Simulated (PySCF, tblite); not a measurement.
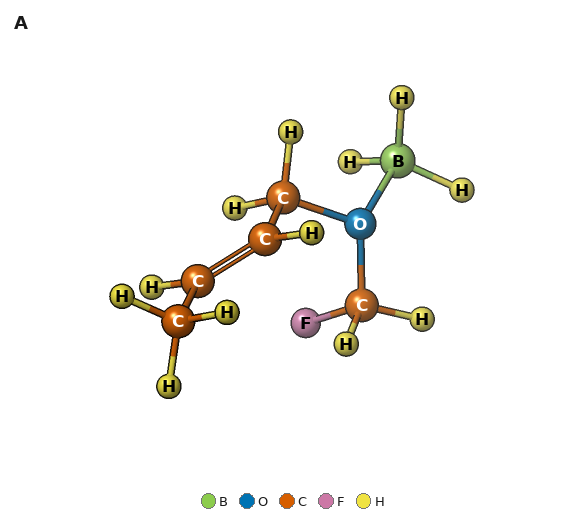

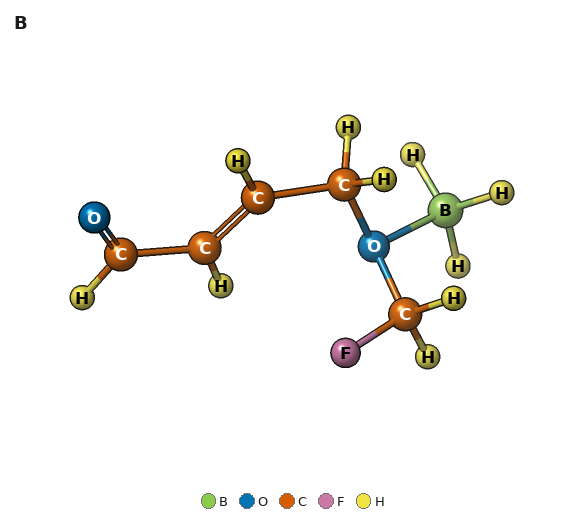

Two related species, optimised with GFN2-xTB; properties computed with PySCF 2.14.0. Both: charge 0, singlet.

**What are A and B?**

A is C5H12BFO ([BH3-][O+](CF)C/C=C/C), B is C5H10BFO2 ([BH3-][O+](CF)C/C=C/C=O).

Compare them. With PBE0/pcSseg-1: dipole moment (D), HOMO–LUMO gap (eV), HOMO energy (Kohn–Sham orbital) (eV), shielding of B (ppm), Hirshfeld charge of B (e), IAO charge of B (e). With GFN2-xTB: mean B–H length (Å), mean B–O length (Å).

```tsv
quantity	A	B
dipole moment (D)	5.76	1.68
HOMO–LUMO gap (eV)	7.49	5.54
HOMO energy (Kohn–Sham orbital) (eV)	−7.99	−7.74
shielding of B (ppm)	96.5	97.9
Hirshfeld charge of B (e)	−0.06	−0.05
IAO charge of B (e)	−0.30	−0.30
mean B–H length (Å)	1.185	1.184
mean B–O length (Å)	1.688	1.692
```

Each is one conformer, and GFN2-xTB frequency runs at these geometries show minima.

The geometry is semi-empirical. Around B such bond lengths and angles can be off by a tenth of an ångström or more and by several degrees, and values that hang on the shape move with them.

Wall times with 19 to 20 atoms in the input: PBE0/pcSseg-1 NMR shielding in PySCF (2 runs), 46 to 63 s each. They ran on one thread of Intel Xeon. Each time covers all that its run computed. The hosts were shared with other jobs, which can slow a run.
